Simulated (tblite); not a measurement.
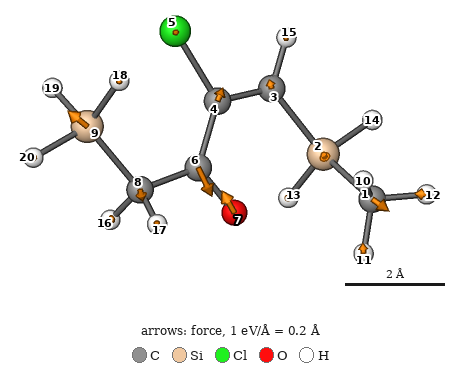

Starting geometry of C₅H₁₁ClOSi₂ with the computed forces as orange arrows. The picture is a ball-and-stick view, seen at a tilt.

Computed with GFN2-xTB geometry optimisation, gas phase in tblite 0.8.0. 

**What follows when this structure is relaxed?**

It isn't relaxed: the largest force vector, on C6, is 3.46 eV/Å. The final displacements have little in common with the starting forces (cosine between the two patterns 0.06). The largest move after the best rigid fit is that of H17, 1.70 Å. By element the largest moves are H 1.70 Å, Cl 0.94 Å, C 0.78 Å, Si 0.74 Å, O 0.13 Å. Among the contacts that change: Cl5–Si9 2.861 → 3.225 Å, C8–Si9 1.823 → 1.930 Å, Si2–C3 1.838 → 1.899 Å, C6–O7 1.275 → 1.221 Å. Bond angles that change, for instance: C6–C8–Si9 117.6° → 108.9°, Cl5–C4–C6 125.1° → 116.8°, C3–C4–Cl5 115.5° → 123.2°. Among other motions, groups turn about C6–C8 by about 70°, C1–Si2 by about 55°, C8–Si9 by about 55°. The energy falls by 0.882 eV in 173 geometry steps.

Timing: the GFN2-xTB geometry optimisation behind this (20 atoms in its input) took 3.2 s on one thread of Arm Neoverse N1, with a peak memory of 0.18 GiB. The host was shared with other jobs.
